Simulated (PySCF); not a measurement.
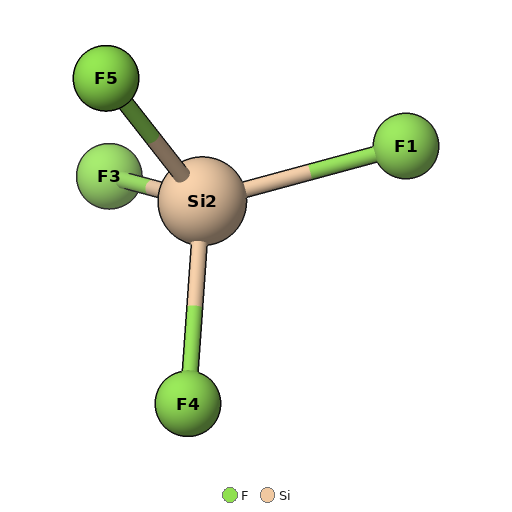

The computed structure is the end point of a PBE0-D3(BJ)/def2-SVP optimisation. No frequency run is at hand to confirm it as a minimum. Level of theory: delta-SCF UKS SCAN, unc-def2-TZVP on the ionised atom, pcseg-1 elsewhere, spin-free X2C (PySCF 2.14.0).

Give the core-electron binding energies (to vacuum; p and d levels without spin–orbit splitting) of F1 1s, Si2 1s, Si2 2p.

| atom | level | binding energy (eV) |
| --- | --- | --- |
| F1 | 1s | 694.5 |
| Si2 | 1s | 1852.5 |
| Si2 | 2p | 112.3 |

Timing: the PySCF run behind this (5 atoms in its input) took 9.5 s of wall time on one thread of Arm Neoverse N1, with a peak memory of 0.43 GiB. The host was shared, so the time is rough.
